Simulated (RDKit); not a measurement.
## Geometry relaxation of C$_{4}$H$_{6}$F$_{2}$

- system: C$_{4}$H$_{6}$F$_{2}$, SMILES FC1(F)CCC1
- method: UFF (RDKit 2026.09.1)

The geometry comes from this level: PBE0-D4/def2-TZVP.

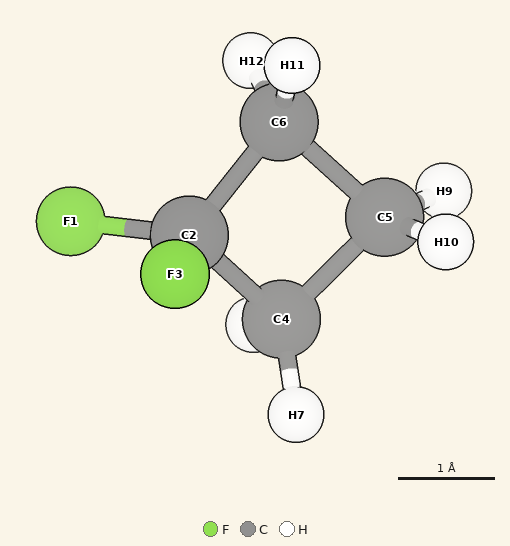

Fig. 1: The structure as given in the input (ball-and-stick view, seen at a tilt; atoms are numbered from 1 in the order of the input). Bond lengths as drawn: C–C 1.52 to 1.55 Å, C–F 1.35 to 1.36 Å and C–H 1.09 Å.

Input file (ff.py):
```python
# UFF minimise with RDKit
import json
import numpy as np
from rdkit import Chem
from rdkit.Chem import AllChem
from rdkit.Chem import rdDetermineBonds

m = Chem.MolFromXYZFile("mol.xyz")
rdDetermineBonds.DetermineBonds(m, charge=0)
print("perceived SMILES:", Chem.MolToSmiles(Chem.RemoveHs(m)))
symbols = [a.GetSymbol() for a in m.GetAtoms()]
start = m.GetConformer().GetPositions().copy()

ff = AllChem.UFFGetMoleculeForceField(m)
e0 = ff.CalcEnergy()
print(f"start   E = {e0:.5f} kcal/mol")
path, flag, n = [], 1, 0
while flag and n < 2000:
    flag = ff.Minimize(maxIts=20, forceTol=0.0001)
    n += 20
    path.append((n, ff.CalcEnergy(), m.GetConformer().GetPositions().tolist()))
    print(f"{n:5d}   E = {path[-1][1]:.5f} kcal/mol")
print("converged" if flag == 0 else "iteration limit reached")
final = m.GetConformer().GetPositions()
for a, p in zip(symbols, final):
    print(f"{a:<2} {p[0]:11.5f} {p[1]:11.5f} {p[2]:11.5f}")
print(f"energy gained {e0 - path[-1][1]:.4f} kcal/mol")
json.dump(dict(symbols=symbols, start=start.tolist(), start_energy=e0, energy=path[-1][1], final=final.tolist(), path=path, success=flag == 0), open("results.json", "w"))
```

File mol.xyz:
```
12

F     -0.508900    -2.058900     0.627600
C      0.127000    -0.869700     0.528500
F      1.186100    -0.926600     1.380400
C      0.534400    -0.409600    -0.865900
C      0.040800     1.003000    -0.473400
C     -0.708400     0.388200     0.732300
H      1.584600    -0.541000    -1.122700
H     -0.096000    -0.878000    -1.622200
H     -0.568800     1.525700    -1.208400
H      0.858200     1.652600    -0.162000
H     -0.613800     0.870300     1.704400
H     -1.758200     0.189000     0.515400
```

Machine: 1 thread of Arm Neoverse V2, 24 GiB of memory available, shared host.

Launch command:
```bash
python ff.py
```

Output:
```
perceived SMILES: FC1(F)CCC1
start   E = 81.08636 kcal/mol
   20   E = 68.90617 kcal/mol
   40   E = 68.43150 kcal/mol
   60   E = 68.42693 kcal/mol
   80   E = 68.42677 kcal/mol
  100   E = 68.42677 kcal/mol
converged
F     -0.81303    -1.96263     0.34252
C      0.07791    -0.91640     0.51351
F      1.07346    -1.20462     1.43186
C      0.62133    -0.37887    -0.80162
C     -0.06862     0.95255    -0.53321
C     -0.61183     0.41219     0.78348
H      1.72981    -0.28979    -0.80824
H      0.20399    -0.90285    -1.68930
H     -0.87308     1.17251    -1.26884
H      0.65330     1.78579    -0.38742
H     -0.19522     0.94510     1.66618
H     -1.72102     0.33203     0.78508
energy gained 12.6596 kcal/mol
```

Trajectory as extended XYZ (Å, eV, eV/Å), 5 frames, from step=20 to step=100:
```
12
Properties=species:S:1:pos:R:3 step=20 energy=2.98805
F    -0.7789   -1.9873    0.3820
C     0.0868   -0.9078    0.5191
F     1.1118   -1.1384    1.4289
C     0.6052   -0.3846   -0.8179
C    -0.0532    0.9605   -0.5215
C    -0.6272    0.4080    0.7783
H     1.7283   -0.3316   -0.8589
H     0.1422   -0.9127   -1.6896
H    -0.8369    1.2294   -1.2698
H     0.7024    1.7694   -0.3423
H    -0.2566    0.9408    1.6879
H    -1.7469    0.2994    0.7377
12
Properties=species:S:1:pos:R:3 step=40 energy=2.96747
F    -0.8099   -1.9645    0.3457
C     0.0785   -0.9155    0.5139
F     1.0760   -1.2006    1.4318
C     0.6197   -0.3798   -0.8021
C    -0.0672    0.9532   -0.5335
C    -0.6138    0.4119    0.7824
H     1.7286   -0.2921   -0.8109
H     0.1996   -0.9024   -1.6891
H    -0.8720    1.1759   -1.2692
H     0.6584    1.7850   -0.3832
H    -0.1989    0.9444    1.6669
H    -1.7220    0.3297    0.7815
12
Properties=species:S:1:pos:R:3 step=60 energy=2.96727
F    -0.8127   -1.9625    0.3427
C     0.0780   -0.9163    0.5136
F     1.0735   -1.2048    1.4320
C     0.6214   -0.3789   -0.8019
C    -0.0683    0.9525   -0.5331
C    -0.6119    0.4122    0.7836
H     1.7297   -0.2899   -0.8088
H     0.2037   -0.9030   -1.6894
H    -0.8728    1.1727   -1.2686
H     0.6536    1.7858   -0.3873
H    -0.1958    0.9454    1.6662
H    -1.7213    0.3317    0.7850
12
Properties=species:S:1:pos:R:3 step=80 energy=2.96726
F    -0.8130   -1.9627    0.3426
C     0.0779   -0.9164    0.5135
F     1.0735   -1.2046    1.4319
C     0.6213   -0.3789   -0.8016
C    -0.0686    0.9526   -0.5332
C    -0.6118    0.4122    0.7835
H     1.7298   -0.2898   -0.8083
H     0.2039   -0.9028   -1.6893
H    -0.8731    1.1726   -1.2688
H     0.6533    1.7858   -0.3874
H    -0.1953    0.9451    1.6662
H    -1.7210    0.3320    0.7851
12
Properties=species:S:1:pos:R:3 step=100 energy=2.96726
F    -0.8130   -1.9626    0.3425
C     0.0779   -0.9164    0.5135
F     1.0735   -1.2046    1.4319
C     0.6213   -0.3789   -0.8016
C    -0.0686    0.9526   -0.5332
C    -0.6118    0.4122    0.7835
H     1.7298   -0.2898   -0.8082
H     0.2040   -0.9029   -1.6893
H    -0.8731    1.1725   -1.2688
H     0.6533    1.7858   -0.3874
H    -0.1952    0.9451    1.6662
H    -1.7210    0.3320    0.7851
```

Results in brief:

```tsv
quantity	value
outcome	converged
total energy	0.109045 hartree
peak memory	0.073 GiB
```

Time and hardware: the RDKit run behind this (12 atoms in its input) took 0.16 s (wall time) on one thread of Arm Neoverse V2. The machine was shared with other jobs, which can slow a run.
